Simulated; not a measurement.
Molecular dynamics of C2H2BF2N (part 1 of 3)

- system: C2H2BF2N
- method: UHF/def2-SVP

It belongs to a series of runs on one base structure; here: dynamics from the highest image of the converged band. Figures and captions count atoms from 1; the log counts them from 0 in places.

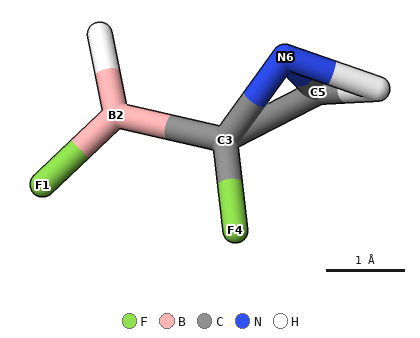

Fig. 1: The structure as given in the input (stick view, seen at a tilt; atoms are numbered from 1 in the order of the input).

**The input**
```yaml
crystal:
  periodic: [false, false, false]
  atoms:
    - { symbol: F, position_ang: [1.531542, -1.622397, -0.854554] }
    - { symbol: B, position_ang: [1.067992, -0.790547, 0.037904] }
    - { symbol: C, position_ang: [-0.228294, 0.021954, -0.293255] }
    - { symbol: F, position_ang: [-0.759729, -0.142202, -1.511615] }
    - { symbol: C, position_ang: [-1.122923, 0.411398, 0.835718] }
    - { symbol: "N", position_ang: [-0.373334, 1.325271, 0.257385] }
    - { symbol: H, position_ang: [1.618693, -0.671768, 1.089759] }
    - { symbol: H, position_ang: [-1.641847, 1.411091, 0.382658] }
magnetization:
  spin_polarized: true
basis:
  gaussian: { orbitals: def2-SVP }
hamiltonian:
  xc: hf
md:
  timestep: 0.5
  n_steps: 200
  ensemble: nve
  temperature: 100.0
  initial_velocities: maxwell_boltzmann
  seed: 3052
```

Hardware: 2 threads of AMD EPYC (Zen 5), 16 GiB of memory available, shared host.

Command:
```bash
dft run input.yaml --threads 2 --pin off --max-ram 3072MiB --backend cpu --events-out ev --progress --plain --runs-dir out
```

**What the program printed**
```
Engine: dft, x86_64-unknown-linux-gnu
Functional definition: HF
  exchange = exact_x
  correlation = 0
1056 factors; integrals over basis functions are off by at most 2.8e-4 eV
mean field evaluation 1: about -9643.4831 eV, gradient 2.3e1 eV
mean field evaluation 2: about -9643.4867 eV, gradient 2.3e1 eV
mean field evaluation 4: about -9645.9949 eV, gradient 2.8e0 eV
mean field evaluation 8: about -9646.0590 eV, gradient 7.2e-2 eV
mean field evaluation 16: about -9645.6868 eV, gradient 2.5e0 eV
mean field evaluation 32: about -9646.0535 eV, gradient 1.4e-1 eV
mean field -9646.05894651 eV, -354.4861279505 hartree, gradient 1.7e-5 eV, S^2 0.000000; 0 other end points of the search recorded, 0 dependent functions left out
the calculation of the forces begins
reference -9646.05894651 eV, -354.4861279505 hartree; 22, 22 occupied and 72, 72 virtual orbitals, 1056 factors
md step     0: t =     0.00 fs  T =   100.0 K  F+E_penalty+E_count = -9646.05894651 eV  E_kin = 0.077556 eV  conserved = -9645.98139051 eV  (67 SCF iters)
these checks for a lower state are left out or cut short: starts, cluster_reference, orbital_swaps, neighbouring_geometries, increment
1056 factors; integrals over basis functions are off by at most 2.7e-4 eV
mean field -9646.05662418 eV, -354.4860426065 hartree, gradient 1.4e-5 eV, S^2 0.000000; 0 other end points of the search recorded, 0 dependent functions left out
the calculation of the forces begins
reference -9646.05662418 eV, -354.4860426065 hartree; 22, 22 occupied and 72, 72 virtual orbitals, 1056 factors
md step     1: t =     0.50 fs  T =    97.1 K  F+E_penalty+E_count = -9646.05662418 eV  E_kin = 0.075274 eV  conserved = -9645.98135022 eV  (39 SCF iters)
[... from here on the SCF iterations and repeated set-up lines of each step are left out, up to the last step ...]
md step     2: t =     1.00 fs  T =    89.0 K  F+E_penalty+E_count = -9646.05025627 eV  E_kin = 0.069001 eV  conserved = -9645.98125526 eV  (40 SCF iters)
md step     3: t =     1.50 fs  T =    77.6 K  F+E_penalty+E_count = -9646.04131638 eV  E_kin = 0.060186 eV  conserved = -9645.98113006 eV  (40 SCF iters)
md step     4: t =     2.00 fs  T =    65.4 K  F+E_penalty+E_count = -9646.03176274 eV  E_kin = 0.050758 eV  conserved = -9645.98100462 eV  (40 SCF iters)
md step     5: t =     2.50 fs  T =    55.0 K  F+E_penalty+E_count = -9646.02356626 eV  E_kin = 0.042659 eV  conserved = -9645.98090738 eV  (41 SCF iters)
md step     6: t =     3.00 fs  T =    48.2 K  F+E_penalty+E_count = -9646.01825912 eV  E_kin = 0.037400 eV  conserved = -9645.98085915 eV  (41 SCF iters)
md step     7: t =     3.50 fs  T =    46.1 K  F+E_penalty+E_count = -9646.01660205 eV  E_kin = 0.035733 eV  conserved = -9645.98086901 eV  (41 SCF iters)
md step     8: t =     4.00 fs  T =    48.4 K  F+E_penalty+E_count = -9646.01844153 eV  E_kin = 0.037510 eV  conserved = -9645.98093194 eV  (38 SCF iters)
md step     9: t =     4.50 fs  T =    53.8 K  F+E_penalty+E_count = -9646.02278737 eV  E_kin = 0.041757 eV  conserved = -9645.98103077 eV  (41 SCF iters)
md step    10: t =     5.00 fs  T =    60.5 K  F+E_penalty+E_count = -9646.02808574 eV  E_kin = 0.046946 eV  conserved = -9645.98113995 eV  (41 SCF iters)
md step    11: t =     5.50 fs  T =    66.3 K  F+E_penalty+E_count = -9646.03262418 eV  E_kin = 0.051393 eV  conserved = -9645.98123130 eV  (40 SCF iters)
md step    12: t =     6.00 fs  T =    69.2 K  F+E_penalty+E_count = -9646.03497858 eV  E_kin = 0.053699 eV  conserved = -9645.98127987 eV  (38 SCF iters)
md step    13: t =     6.50 fs  T =    68.5 K  F+E_penalty+E_count = -9646.03440705 eV  E_kin = 0.053137 eV  conserved = -9645.98126964 eV  (38 SCF iters)
md step    14: t =     7.00 fs  T =    64.3 K  F+E_penalty+E_count = -9646.03109782 eV  E_kin = 0.049899 eV  conserved = -9645.98119856 eV  (39 SCF iters)
md step    15: t =     7.50 fs  T =    58.2 K  F+E_penalty+E_count = -9646.02619315 eV  E_kin = 0.045111 eV  conserved = -9645.98108168 eV  (38 SCF iters)
md step    16: t =     8.00 fs  T =    52.3 K  F+E_penalty+E_count = -9646.02154646 eV  E_kin = 0.040597 eV  conserved = -9645.98094918 eV  (38 SCF iters)
md step    17: t =     8.50 fs  T =    49.5 K  F+E_penalty+E_count = -9646.01924505 eV  E_kin = 0.038406 eV  conserved = -9645.98083869 eV  (36 SCF iters)
md step    18: t =     9.00 fs  T =    51.9 K  F+E_penalty+E_count = -9646.02102434 eV  E_kin = 0.040242 eV  conserved = -9645.98078217 eV  (36 SCF iters)
md step    19: t =     9.50 fs  T =    60.6 K  F+E_penalty+E_count = -9646.02777519 eV  E_kin = 0.046982 eV  conserved = -9645.98079306 eV  (36 SCF iters)
md step    20: t =    10.00 fs  T =    75.4 K  F+E_penalty+E_count = -9646.03933793 eV  E_kin = 0.058477 eV  conserved = -9645.98086073 eV  (36 SCF iters)
md step    21: t =    10.50 fs  T =    95.0 K  F+E_penalty+E_count = -9646.05466793 eV  E_kin = 0.073713 eV  conserved = -9645.98095498 eV  (36 SCF iters)
md step    22: t =    11.00 fs  T =   117.7 K  F+E_penalty+E_count = -9646.07230248 eV  E_kin = 0.091263 eV  conserved = -9645.98103902 eV  (36 SCF iters)
md step    23: t =    11.50 fs  T =   141.6 K  F+E_penalty+E_count = -9646.09094026 eV  E_kin = 0.109857 eV  conserved = -9645.98108288 eV  (35 SCF iters)
md step    24: t =    12.00 fs  T =   166.1 K  F+E_penalty+E_count = -9646.10992797 eV  E_kin = 0.128857 eV  conserved = -9645.98107140 eV  (35 SCF iters)
md step    25: t =    12.50 fs  T =   191.5 K  F+E_penalty+E_count = -9646.12952159 eV  E_kin = 0.148515 eV  conserved = -9645.98100667 eV  (35 SCF iters)
md step    26: t =    13.00 fs  T =   219.2 K  F+E_penalty+E_count = -9646.15088683 eV  E_kin = 0.169983 eV  conserved = -9645.98090376 eV  (36 SCF iters)
md step    27: t =    13.50 fs  T =   251.6 K  F+E_penalty+E_count = -9646.17589295 eV  E_kin = 0.195109 eV  conserved = -9645.98078357 eV  (34 SCF iters)
md step    28: t =    14.00 fs  T =   291.6 K  F+E_penalty+E_count = -9646.20680236 eV  E_kin = 0.226138 eV  conserved = -9645.98066417 eV  (33 SCF iters)
md step    29: t =    14.50 fs  T =   342.2 K  F+E_penalty+E_count = -9646.24597584 eV  E_kin = 0.265421 eV  conserved = -9645.98055465 eV  (33 SCF iters)
md step    30: t =    15.00 fs  T =   406.4 K  F+E_penalty+E_count = -9646.29567912 eV  E_kin = 0.315223 eV  conserved = -9645.98045564 eV  (34 SCF iters)
md step    31: t =    15.50 fs  T =   486.9 K  F+E_penalty+E_count = -9646.35797326 eV  E_kin = 0.377600 eV  conserved = -9645.98037362 eV  (33 SCF iters)
md step    32: t =    16.00 fs  T =   585.6 K  F+E_penalty+E_count = -9646.43450032 eV  E_kin = 0.454156 eV  conserved = -9645.98034434 eV  (34 SCF iters)
md step    33: t =    16.50 fs  T =   703.3 K  F+E_penalty+E_count = -9646.52588034 eV  E_kin = 0.545436 eV  conserved = -9645.98044393 eV  (36 SCF iters)
md step    34: t =    17.00 fs  T =   838.0 K  F+E_penalty+E_count = -9646.63064384 eV  E_kin = 0.649886 eV  conserved = -9645.98075782 eV  (37 SCF iters)
md step    35: t =    17.50 fs  T =   983.7 K  F+E_penalty+E_count = -9646.74419856 eV  E_kin = 0.762890 eV  conserved = -9645.98130810 eV  (73 SCF iters)
md step    36: t =    18.00 fs  T =  1130.6 K  F+E_penalty+E_count = -9646.85881243 eV  E_kin = 0.876815 eV  conserved = -9645.98199766 eV  (40 SCF iters)
md step    37: t =    18.50 fs  T =  1267.6 K  F+E_penalty+E_count = -9646.96555652 eV  E_kin = 0.983134 eV  conserved = -9645.98242228 eV  (121 SCF iters)
md step    38: t =    19.00 fs  T =  1385.8 K  F+E_penalty+E_count = -9647.05768298 eV  E_kin = 1.074780 eV  conserved = -9645.98290300 eV  (87 SCF iters)
md step    39: t =    19.50 fs  T =  1479.6 K  F+E_penalty+E_count = -9647.13056725 eV  E_kin = 1.147491 eV  conserved = -9645.98307641 eV  (75 SCF iters)
md step    40: t =    20.00 fs  T =  1548.7 K  F+E_penalty+E_count = -9647.18407735 eV  E_kin = 1.201087 eV  conserved = -9645.98298999 eV  (44 SCF iters)
md step    41: t =    20.50 fs  T =  1597.7 K  F+E_penalty+E_count = -9647.22191204 eV  E_kin = 1.239149 eV  conserved = -9645.98276338 eV  (49 SCF iters)
md step    42: t =    21.00 fs  T =  1633.9 K  F+E_penalty+E_count = -9647.24967024 eV  E_kin = 1.267149 eV  conserved = -9645.98252110 eV  (50 SCF iters)
md step    43: t =    21.50 fs  T =  1664.0 K  F+E_penalty+E_count = -9647.27287418 eV  E_kin = 1.290528 eV  conserved = -9645.98234612 eV  (43 SCF iters)
md step    44: t =    22.00 fs  T =  1693.4 K  F+E_penalty+E_count = -9647.29562132 eV  E_kin = 1.313351 eV  conserved = -9645.98226989 eV  (51 SCF iters)
md step    45: t =    22.50 fs  T =  1724.9 K  F+E_penalty+E_count = -9647.32004300 eV  E_kin = 1.337760 eV  conserved = -9645.98228248 eV  (49 SCF iters)
md step    46: t =    23.00 fs  T =  1758.8 K  F+E_penalty+E_count = -9647.34641104 eV  E_kin = 1.364058 eV  conserved = -9645.98235273 eV  (53 SCF iters)
md step    47: t =    23.50 fs  T =  1793.7 K  F+E_penalty+E_count = -9647.37359941 eV  E_kin = 1.391156 eV  conserved = -9645.98244308 eV  (50 SCF iters)
md step    48: t =    24.00 fs  T =  1827.3 K  F+E_penalty+E_count = -9647.39966873 eV  E_kin = 1.417152 eV  conserved = -9645.98251621 eV  (81 SCF iters)
md step    49: t =    24.50 fs  T =  1856.6 K  F+E_penalty+E_count = -9647.42246985 eV  E_kin = 1.439935 eV  conserved = -9645.98253521 eV  (56 SCF iters)
md step    50: t =    25.00 fs  T =  1879.7 K  F+E_penalty+E_count = -9647.44025743 eV  E_kin = 1.457790 eV  conserved = -9645.98246769 eV  (111 SCF iters)
md step    51: t =    25.50 fs  T =  1894.6 K  F+E_penalty+E_count = -9647.45177623 eV  E_kin = 1.469352 eV  conserved = -9645.98242389 eV  (58 SCF iters)
md step    52: t =    26.00 fs  T =  1900.9 K  F+E_penalty+E_count = -9647.45646245 eV  E_kin = 1.474278 eV  conserved = -9645.98218444 eV  (41 SCF iters)
md step    53: t =    26.50 fs  T =  1900.6 K  F+E_penalty+E_count = -9647.45593101 eV  E_kin = 1.474015 eV  conserved = -9645.98191572 eV  (39 SCF iters)
md step    54: t =    27.00 fs  T =  1896.5 K  F+E_penalty+E_count = -9647.45253077 eV  E_kin = 1.470816 eV  conserved = -9645.98171475 eV  (38 SCF iters)
md step    55: t =    27.50 fs  T =  1890.9 K  F+E_penalty+E_count = -9647.44817021 eV  E_kin = 1.466509 eV  conserved = -9645.98166155 eV  (37 SCF iters)
md step    56: t =    28.00 fs  T =  1884.5 K  F+E_penalty+E_count = -9647.44333940 eV  E_kin = 1.461569 eV  conserved = -9645.98177039 eV  (37 SCF iters)
md step    57: t =    28.50 fs  T =  1876.0 K  F+E_penalty+E_count = -9647.43693728 eV  E_kin = 1.454957 eV  conserved = -9645.98198048 eV  (35 SCF iters)
md step    58: t =    29.00 fs  T =  1863.0 K  F+E_penalty+E_count = -9647.42703153 eV  E_kin = 1.444837 eV  conserved = -9645.98219427 eV  (35 SCF iters)
md step    59: t =    29.50 fs  T =  1843.5 K  F+E_penalty+E_count = -9647.41206849 eV  E_kin = 1.429740 eV  conserved = -9645.98232862 eV  (35 SCF iters)
md step    60: t =    30.00 fs  T =  1817.4 K  F+E_penalty+E_count = -9647.39186282 eV  E_kin = 1.409517 eV  conserved = -9645.98234587 eV  (35 SCF iters)
md step    61: t =    30.50 fs  T =  1786.7 K  F+E_penalty+E_count = -9647.36796197 eV  E_kin = 1.385708 eV  conserved = -9645.98225423 eV  (35 SCF iters)
md step    62: t =    31.00 fs  T =  1755.2 K  F+E_penalty+E_count = -9647.34336953 eV  E_kin = 1.361275 eV  conserved = -9645.98209428 eV  (35 SCF iters)
md step    63: t =    31.50 fs  T =  1727.6 K  F+E_penalty+E_count = -9647.32181857 eV  E_kin = 1.339894 eV  conserved = -9645.98192418 eV  (35 SCF iters)
md step    64: t =    32.00 fs  T =  1708.5 K  F+E_penalty+E_count = -9647.30681277 eV  E_kin = 1.325008 eV  conserved = -9645.98180505 eV  (35 SCF iters)
md step    65: t =    32.50 fs  T =  1700.5 K  F+E_penalty+E_count = -9647.30064094 eV  E_kin = 1.318852 eV  conserved = -9645.98178890 eV  (64 SCF iters)
md step    66: t =    33.00 fs  T =  1704.2 K  F+E_penalty+E_count = -9647.30357650 eV  E_kin = 1.321675 eV  conserved = -9645.98190125 eV  (37 SCF iters)
md step    67: t =    33.50 fs  T =  1716.7 K  F+E_penalty+E_count = -9647.31350844 eV  E_kin = 1.331379 eV  conserved = -9645.98212907 eV  (37 SCF iters)
md step    68: t =    34.00 fs  T =  1732.6 K  F+E_penalty+E_count = -9647.32618672 eV  E_kin = 1.343766 eV  conserved = -9645.98242032 eV  (38 SCF iters)
md step    69: t =    34.50 fs  T =  1745.0 K  F+E_penalty+E_count = -9647.33608448 eV  E_kin = 1.353384 eV  conserved = -9645.98270075 eV  (38 SCF iters)
md step    70: t =    35.00 fs  T =  1746.8 K  F+E_penalty+E_count = -9647.33762438 eV  E_kin = 1.354721 eV  conserved = -9645.98290337 eV  (39 SCF iters)
md step    71: t =    35.50 fs  T =  1732.1 K  F+E_penalty+E_count = -9647.32633053 eV  E_kin = 1.343336 eV  conserved = -9645.98299422 eV  (39 SCF iters)
md step    72: t =    36.00 fs  T =  1697.5 K  F+E_penalty+E_count = -9647.29950801 eV  E_kin = 1.316530 eV  conserved = -9645.98297781 eV  (39 SCF iters)
md step    73: t =    36.50 fs  T =  1642.0 K  F+E_penalty+E_count = -9647.25633420 eV  E_kin = 1.273456 eV  conserved = -9645.98287860 eV  (39 SCF iters)
md step    74: t =    37.00 fs  T =  1566.4 K  F+E_penalty+E_count = -9647.19758255 eV  E_kin = 1.214866 eV  conserved = -9645.98271636 eV  (39 SCF iters)
md step    75: t =    37.50 fs  T =  1473.5 K  F+E_penalty+E_count = -9647.12530686 eV  E_kin = 1.142809 eV  conserved = -9645.98249832 eV  (41 SCF iters)
md step    76: t =    38.00 fs  T =  1367.3 K  F+E_penalty+E_count = -9647.04262241 eV  E_kin = 1.060391 eV  conserved = -9645.98223119 eV  (40 SCF iters)
md step    77: t =    38.50 fs  T =  1252.7 K  F+E_penalty+E_count = -9646.95347035 eV  E_kin = 0.971535 eV  conserved = -9645.98193511 eV  (40 SCF iters)
md step    78: t =    39.00 fs  T =  1135.4 K  F+E_penalty+E_count = -9646.86221094 eV  E_kin = 0.880566 eV  conserved = -9645.98164502 eV  (40 SCF iters)
md step    79: t =    39.50 fs  T =  1020.7 K  F+E_penalty+E_count = -9646.77304399 eV  E_kin = 0.791645 eV  conserved = -9645.98139916 eV  (40 SCF iters)
md step    80: t =    40.00 fs  T =   913.1 K  F+E_penalty+E_count = -9646.68941460 eV  E_kin = 0.708189 eV  conserved = -9645.98122543 eV  (40 SCF iters)
md step    81: t =    40.50 fs  T =   815.5 K  F+E_penalty+E_count = -9646.61359522 eV  E_kin = 0.632461 eV  conserved = -9645.98113390 eV  (38 SCF iters)
md step    82: t =    41.00 fs  T =   729.1 K  F+E_penalty+E_count = -9646.54656373 eV  E_kin = 0.565451 eV  conserved = -9645.98111292 eV  (39 SCF iters)
md step    83: t =    41.50 fs  T =   653.8 K  F+E_penalty+E_count = -9646.48821860 eV  E_kin = 0.507088 eV  conserved = -9645.98113100 eV  (39 SCF iters)
md step    84: t =    42.00 fs  T =   588.9 K  F+E_penalty+E_count = -9646.43790569 eV  E_kin = 0.456762 eV  conserved = -9645.98114342 eV  (39 SCF iters)
md step    85: t =    42.50 fs  T =   533.9 K  F+E_penalty+E_count = -9646.39517063 eV  E_kin = 0.414073 eV  conserved = -9645.98109759 eV  (39 SCF iters)
md step    86: t =    43.00 fs  T =   489.5 K  F+E_penalty+E_count = -9646.36059342 eV  E_kin = 0.379642 eV  conserved = -9645.98095175 eV  (40 SCF iters)
md step    87: t =    43.50 fs  T =   458.7 K  F+E_penalty+E_count = -9646.33642355 eV  E_kin = 0.355725 eV  conserved = -9645.98069852 eV  (41 SCF iters)
md step    88: t =    44.00 fs  T =   446.4 K  F+E_penalty+E_count = -9646.32663744 eV  E_kin = 0.346249 eV  conserved = -9645.98038868 eV  (41 SCF iters)
md step    89: t =    44.50 fs  T =   458.9 K  F+E_penalty+E_count = -9646.33607305 eV  E_kin = 0.355938 eV  conserved = -9645.98013461 eV  (42 SCF iters)
md step    90: t =    45.00 fs  T =   501.1 K  F+E_penalty+E_count = -9646.36864525 eV  E_kin = 0.388602 eV  conserved = -9645.98004328 eV  (169 SCF iters)
```

The run behind this (8 atoms in its input) needed 2.2 min on 2 threads of AMD EPYC 9R45 (Zen 5). The machine was shared with other jobs. The program was a development build.
